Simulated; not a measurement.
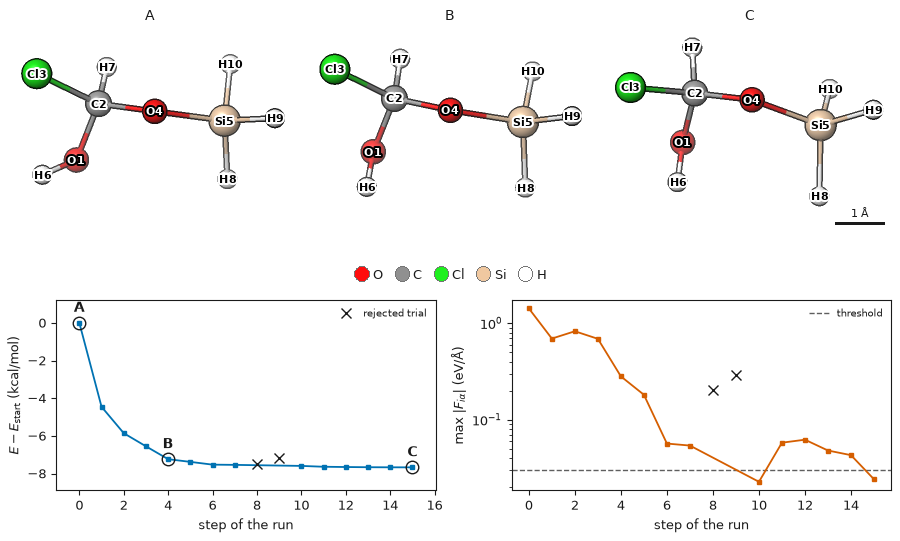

Frames of a relaxation of CH5ClO2Si (coarse preliminary run), marked on the history of the run. Style: ball-and-stick. Shown at a tilt.

The start comes from a force field.

Method: RKS PBE-D4/def2-SVP.

Input file:
```yaml
crystal:
  periodic: [false, false, false]
  atoms:
    - {symbol: O, position_ang: [-1.444700, 1.005300, 0.253500]}
    - {symbol: C, position_ang: [-0.176000, 0.787800, 0.662300]}
    - {symbol: Cl, position_ang: [-0.135100, 1.222900, 2.372500]}
    - {symbol: O, position_ang: [0.212900, -0.565400, 0.541500]}
    - {symbol: Si, position_ang: [0.640000, -1.129300, -0.955100]}
    - {symbol: H, position_ang: [-2.005000, 0.990900, 1.063300]}
    - {symbol: H, position_ang: [0.555600, 1.449900, 0.138500]}
    - {symbol: H, position_ang: [-0.454000, -1.099100, -1.901000]}
    - {symbol: H, position_ang: [1.172100, -2.482800, -0.760500]}
    - {symbol: H, position_ang: [1.717300, -0.231400, -1.412100]}
basis:
  gaussian: {orbitals: def2-SVP}
hamiltonian: {xc: pbe, dispersion: d4}
relax: {f_tol: 0.03, max_steps: 200}
```

Launched with:
```bash
dft run in.yaml --threads 4 --pin off --events-out ev --progress --plain --max-ram 10444MiB
```

Q: Describe the path.

A: After 13 accepted moves (15 points after the start) the energy has fallen by 7.67 kcal/mol. Largest force component: 1.4 eV/Å at the start, 0.024 eV/Å at the end. The line search rejected the trial steps at points 8, 9 of the run, counted from 0. The forces were under the threshold at step 10 (counted from 0), but the run went on from there. The atom that moves furthest after the best rigid fit is H6 (0.85 Å). By element the largest moves are H 0.85 Å, O 0.49 Å, Cl 0.44 Å, C 0.25 Å, Si 0.12 Å. Some distances before and after: C2–Cl3 1.765 → 1.835 Å, Si5–H8 1.447 → 1.503 Å, O4–Si5 1.655 → 1.706 Å, C2–O4 1.413 → 1.384 Å. Among the angles between lasting bonds that change: O1–C2–H7 112.2° → 107.0°, O4–Si5–H10 105.1° → 110.3°, O1–C2–Cl3 106.0° → 111.1°. Among other motions, groups turn about C2–O4 by about 35°, O1–C2 by about 35°. The run took 20 s on 4 threads of Arm Neoverse V1, with other jobs on the host. From step 0 to 4: H6 moves most (0.58 Å), energy −7.24 kcal/mol. From step 4 to 15: H10 moves most (0.44 Å), energy −0.43 kcal/mol.
